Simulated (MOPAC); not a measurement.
# PM6-ORG run of C4H11MgN (SMILES C[CH2][Mg][N](C)C)

Aim: the energy difference between two shapes of C4H11MgN at PM6-ORG, from 2 runs. 

The results are computed with MOPAC 23.2.5.

6 further runs of the same task are left out: 1 that didn't finish, 5 set aside as unsound or not needed.

**1. The structure to begin with**

C4H11MgN has 17 atoms, charge 0, and is taken as a singlet. As SMILES, `C[CH2][Mg][N](C)C`. Geometry: a rough force-field guess.

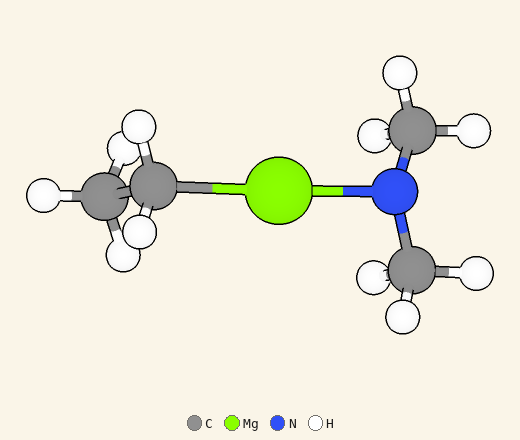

The structure, seen from a chosen angle (carbon grey, magnesium green, nitrogen blue, hydrogen white).

**2. The charge distribution at PM6-ORG**

File mol.xyz:

```xyz
17
properties of C4H11MgN
C      1.820800    -2.449300    -0.285000
C      2.291700    -0.988500    -0.420700
Mg     0.624600     0.400700    -0.149500
N     -0.848100     1.735600     0.134900
C     -1.910700     1.407000    -0.907400
C     -1.469200     1.471200     1.465100
H      2.629000    -3.125800    -0.436500
H      1.031500    -2.563800    -1.073600
H      1.331100    -2.533000     0.751500
H      3.072900    -0.797800     0.376400
H      2.725600    -0.829700    -1.406200
H     -2.180800     0.349300    -0.827800
H     -1.519500     1.640800    -1.903000
H     -2.838100     2.067400    -0.753200
H     -2.355800     2.083000     1.664900
H     -1.739700     0.417800     1.583500
H     -0.684300     1.714600     2.226900
```

File run.mop:

```
PM6-ORG SINGLET 1SCF ENPART DISP AUX(PRECISION=9) THREADS=1
properties of C4H11MgN

C   1.82080 1 -2.44930 1 -0.28500 1
C   2.29170 1 -0.98850 1 -0.42070 1
Mg  0.62460 1  0.40070 1 -0.14950 1
N  -0.84810 1  1.73560 1  0.13490 1
C  -1.91070 1  1.40700 1 -0.90740 1
C  -1.46920 1  1.47120 1  1.46510 1
H   2.62900 1 -3.12580 1 -0.43650 1
H   1.03150 1 -2.56380 1 -1.07360 1
H   1.33110 1 -2.53300 1  0.75150 1
H   3.07290 1 -0.79780 1  0.37640 1
H   2.72560 1 -0.82970 1 -1.40620 1
H  -2.18080 1  0.34930 1 -0.82780 1
H  -1.51950 1  1.64080 1 -1.90300 1
H  -2.83810 1  2.06740 1 -0.75320 1
H  -2.35580 1  2.08300 1  1.66490 1
H  -1.73970 1  0.41780 1  1.58350 1
H  -0.68430 1  1.71460 1  2.22690 1
```

The run is started by

```
$ obabel mol.xyz -omop -xk "PM6-ORG SINGLET 1SCF ENPART DISP AUX(PRECISION=9) THREADS=1" -O run.mop
$ mopac run.mop
```

run.out:

```text
MOPAC v23.2.5
PM6-ORG CALCULATION RESULTS
[...]
           Empirical Formula: C4 H11 N Mg  =    17 atoms
      MOLECULAR POINT GROUP   :   Cs
[...]
     SCF FIELD WAS ACHIEVED
[...]
                              SUM =         26.33566 KCAL/MOL = FINAL HEAT OF FORMATION
          TOTAL ENERGY            =       -838.72401 EV
          ELECTRONIC ENERGY       =      -3337.53663 EV
          CORE-CORE REPULSION     =       2498.81262 EV
          COSMO AREA              =        163.45 SQUARE ANGSTROMS
          COSMO VOLUME            =        150.30 CUBIC ANGSTROMS
          IONIZATION POTENTIAL    =          7.276481 EV
          HOMO LUMO ENERGIES (EV) =         -7.276 -0.393
          NO. OF FILLED LEVELS    =         17
          MOLECULAR WEIGHT        =         97.4426         POINT GROUP:  Cs
[...]
                             CARTESIAN COORDINATES
   1    C        1.820800000    -2.449300000    -0.285000000
   2    C        2.291700000    -0.988500000    -0.420700000
   3   Mg        0.624600000     0.400700000    -0.149500000
   4    N       -0.848100000     1.735600000     0.134900000
   5    C       -1.910700000     1.407000000    -0.907400000
   6    C       -1.469200000     1.471200000     1.465100000
   7    H        2.629000000    -3.125800000    -0.436500000
   8    H        1.031500000    -2.563800000    -1.073600000
   9    H        1.331100000    -2.533000000     0.751500000
  10    H        3.072900000    -0.797800000     0.376400000
  11    H        2.725600000    -0.829700000    -1.406200000
  12    H       -2.180800000     0.349300000    -0.827800000
  13    H       -1.519500000     1.640800000    -1.903000000
[...]
              NET ATOMIC CHARGES AND DIPOLE CONTRIBUTIONS
  ATOM NO.   TYPE          CHARGE      No. of ELECS.   s-Pop       p-Pop
    1          C          -0.120899        4.1209     0.98070     3.14020
    2          C          -0.270745        4.2707     0.98910     3.28164
    3         Mg           0.629289        1.3707     0.60561     0.76510
    4          N          -0.586742        5.5867     1.77541     3.81134
    5          C           0.000757        3.9992     0.99595     3.00329
    6          C           0.013980        3.9860     0.98739     2.99863
    7          H           0.032900        0.9671     0.96710
    8          H           0.033751        0.9662     0.96625
    9          H           0.037521        0.9625     0.96248
   10          H           0.039738        0.9603     0.96026
   11          H           0.038678        0.9613     0.96132
   12          H           0.011045        0.9890     0.98896
[...]
 DIPOLE           X         Y         Z       TOTAL
 POINT-CHG.     0.686    -1.291    -0.144     1.469
 HYBRID        -1.003     0.044     0.039     1.005
 SUM           -0.317    -1.248    -0.104     1.292
[...]
 * JOB ENDED NORMALLY *
[...]
```

Run time: 0.04 s. Hardware: 1 thread of Arm Neoverse N1, shared host.

Atomic charges (e):

| atom | program's own |
| --- | --- |
| C1 | -0.121 |
| C2 | -0.271 |
| Mg3 | +0.629 |
| N4 | -0.587 |
| C5 | +0.001 |
| C6 | +0.014 |
| H7 | +0.033 |
| H8 | +0.034 |
| H9 | +0.038 |
| H10 | +0.040 |
| H11 | +0.039 |
| H12 | +0.011 |
| H13 | +0.033 |
| H14 | +0.037 |
| H15 | +0.031 |
| H16 | +0.005 |
| H17 | +0.035 |

**3. The distorted shape**

File mol.xyz:

```xyz
17
C4H11MgN, PM6-ORG
C      1.969130    -2.484543    -0.139121
C      2.474434    -1.023192    -0.409666
Mg     0.586081     0.396205    -0.130210
N     -0.837669     1.858530     0.160787
C     -1.977829     1.605258    -0.864042
C     -1.298884     1.393594     1.352988
H      2.586418    -3.162764    -0.416414
H      1.180638    -2.510836    -1.177386
H      1.339373    -2.434222     0.605863
H      3.123989    -0.901849     0.363521
H      2.703025    -0.680024    -1.250212
H     -2.207636     0.256361    -0.843077
H     -1.658727     1.384260    -1.813748
H     -2.880072     2.076475    -0.706207
H     -2.545832     2.145750     1.604738
H     -1.775305     0.419089     1.490840
H     -0.548964     1.771817     2.223922
```

File job.mop:

```
DISP 1SCF ENPART PM6-ORG THREADS=1 AUX(PRECISION=6)
C4H11MgN, PM6-ORG

C   1.96913 1 -2.48454 1 -0.13912 1
C   2.47443 1 -1.02319 1 -0.40967 1
Mg  0.58608 1  0.39620 1 -0.13021 1
N  -0.83767 1  1.85853 1  0.16079 1
C  -1.97783 1  1.60526 1 -0.86404 1
C  -1.29888 1  1.39359 1  1.35299 1
H   2.58642 1 -3.16276 1 -0.41641 1
H   1.18064 1 -2.51084 1 -1.17739 1
H   1.33937 1 -2.43422 1  0.60586 1
H   3.12399 1 -0.90185 1  0.36352 1
H   2.70302 1 -0.68002 1 -1.25021 1
H  -2.20764 1  0.25636 1 -0.84308 1
H  -1.65873 1  1.38426 1 -1.81375 1
H  -2.88007 1  2.07647 1 -0.70621 1
H  -2.54583 1  2.14575 1  1.60474 1
H  -1.77530 1  0.41909 1  1.49084 1
H  -0.54896 1  1.77182 1  2.22392 1
```

The run is started by

```
$ obabel mol.xyz -omop -xk "DISP 1SCF ENPART PM6-ORG THREADS=1 AUX(PRECISION=6)" -O job.mop
$ mopac job.mop
```

job.out, shortened:

```text
MOPAC v23.2.5
PM6-ORG CALCULATION RESULTS
[...]
           Empirical Formula: C4 H11 N Mg  =    17 atoms
      MOLECULAR POINT GROUP   :   C1
[...]
     SCF FIELD WAS ACHIEVED
[...]
                              SUM =        148.46708 KCAL/MOL = FINAL HEAT OF FORMATION
          TOTAL ENERGY            =       -833.35105 EV
          ELECTRONIC ENERGY       =      -3328.37503 EV
          CORE-CORE REPULSION     =       2495.02398 EV
          COSMO AREA              =        166.81 SQUARE ANGSTROMS
          COSMO VOLUME            =        154.63 CUBIC ANGSTROMS
          IONIZATION POTENTIAL    =          7.110393 EV
          HOMO LUMO ENERGIES (EV) =         -7.110 -0.533
          NO. OF FILLED LEVELS    =         17
          MOLECULAR WEIGHT        =         97.4426         POINT GROUP:  C1
[...]
                             CARTESIAN COORDINATES
   1    C        1.969130000    -2.484540000    -0.139120000
   2    C        2.474430000    -1.023190000    -0.409670000
   3   Mg        0.586080000     0.396200000    -0.130210000
[...]
              NET ATOMIC CHARGES AND DIPOLE CONTRIBUTIONS
  ATOM NO.   TYPE          CHARGE      No. of ELECS.   s-Pop       p-Pop
    1          C          -0.099137        4.0991     0.96560     3.13354
    2          C          -0.273909        4.2739     0.96043     3.31348
    3         Mg           0.651001        1.3490     0.63650     0.71250
    4          N          -0.557644        5.5576     1.77647     3.78118
    5          C           0.020270        3.9797     1.00770     2.97203
    6          C          -0.000813        4.0008     1.01809     2.98273
    7          H           0.033137        0.9669     0.96686
    8          H           0.022685        0.9773     0.97732
    9          H           0.034591        0.9654     0.96541
   10          H           0.040739        0.9593     0.95926
   11          H           0.037162        0.9628     0.96284
   12          H          -0.027840        1.0278     1.02784
[...]
 DIPOLE           X         Y         Z       TOTAL
 POINT-CHG.     0.953    -1.583    -0.221     1.861
 HYBRID        -1.850    -0.574    -0.021     1.937
 SUM           -0.897    -2.157    -0.243     2.348
[...]
 * JOB ENDED NORMALLY *
[...]
```

Run time: 0.06 s. Hardware: 1 thread of Arm Neoverse N1, shared host.

Atomic charges (e):

| atom | program's own |
| --- | --- |
| C1 | -0.099 |
| C2 | -0.274 |
| Mg3 | +0.651 |
| N4 | -0.558 |
| C5 | +0.020 |
| C6 | -0.001 |
| H7 | +0.033 |
| H8 | +0.023 |
| H9 | +0.035 |
| H10 | +0.041 |
| H11 | +0.037 |
| H12 | -0.028 |
| H13 | +0.024 |
| H14 | +0.041 |
| H15 | -0.004 |
| H16 | +0.006 |
| H17 | +0.053 |

**4. Summary of results**

At PM6-ORG:

```
                              quantity           value
             first shape: total energy    -30.82254 Eh
            first shape: dipole moment          1.29 D
              first shape: HOMO energy        -7.28 eV
              first shape: LUMO energy        -0.39 eV
            first shape: HOMO–LUMO gap         6.88 eV
        first shape: dispersion energy  -124.30 kJ/mol
        first shape: heat of formation   26.3 kcal/mol
         distorted shape: total energy    -30.62509 Eh
        distorted shape: dipole moment          2.35 D
          distorted shape: HOMO energy        -7.11 eV
          distorted shape: LUMO energy        -0.53 eV
        distorted shape: HOMO–LUMO gap         6.58 eV
    distorted shape: dispersion energy  -139.43 kJ/mol
    distorted shape: heat of formation  148.5 kcal/mol
energy change with the atoms displaced        5.296 eV
```

In words: With the atoms displaced the energy rises by 5.30 eV (122 kcal/mol). The first shape isn't relaxed at this level, so the change isn't measured from a minimum.
